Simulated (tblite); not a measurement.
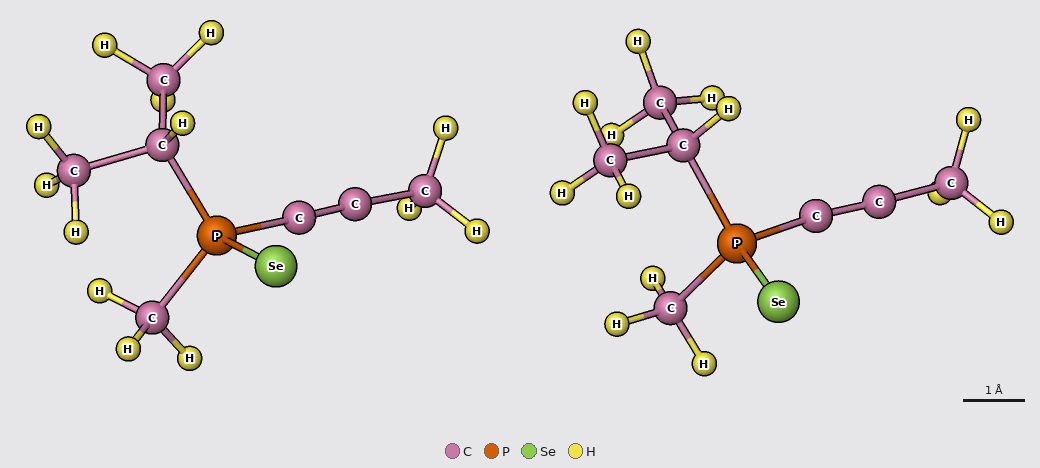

Two geometries of C$_{7}$H$_{13}$PSe, drawn at one scale. One is the start of a relaxation, the other its converged end. The picture is a ball-and-stick view, seen at a tilt.

Level of theory: tblite 0.8.0, GFN2-xTB geometry optimisation, gas phase. 

Question: Which geometry has the lower energy?

Answer: The right one is the relaxed one. The energy falls by 27.2 kcal/mol in 153 geometry steps. The atom that moves furthest after the best rigid fit is an H atom (1.66 Å). By element the largest moves are H 1.66 Å, C 0.70 Å, Se 0.69 Å, P 0.13 Å. Some distances before and after: P–Se 2.272 → 2.095 Å, C–P 1.778 → 1.860 Å, C–H 1.129 → 1.089 Å, C–C 1.481 → 1.441 Å. Among the angles between lasting bonds that change: Se–P–C 102.0° → 114.3°, C–C–P 178.9° → 168.4°, C–P–C 112.5° → 103.3°. Among other motions, groups turn about C–C by about 35°, C–P by about 35°.
